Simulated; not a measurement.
# Hf2C(OH)2 MXene bilayer: how its atoms lie

Hf2C(OH)2 MXene bilayer; a = 3.261 Å in the plane. Cell and atoms were relaxed with r²SCAN with D4 dispersion.

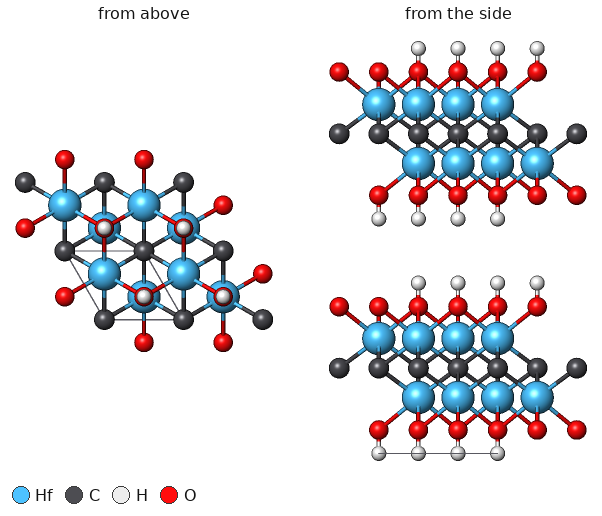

Two layers lie on one another. The gap between them, from the highest nuclei of one to the lowest of the next, measures 2.64 Å, and no bonds cross it. The closest atoms on its two sides are 3.24 Å apart. Around each Hf lie three C and three O, at the corners of an octahedron, 2.24–2.31 Å away. Each H has one O neighbour, 0.97 Å away. Seen from above, the upper and lower neighbours of Hf show at different places, turned by about 60°, which tells the octahedron from a prism.

The run (cell relaxation, r2SCAN-D4, Hf2H2CO2, 14 atoms, k-mesh 12×12×1, cutoff 500 eV) took 5.2 min on 4 threads of Intel Xeon Platinum 8559C (Emerald Rapids), shared host.
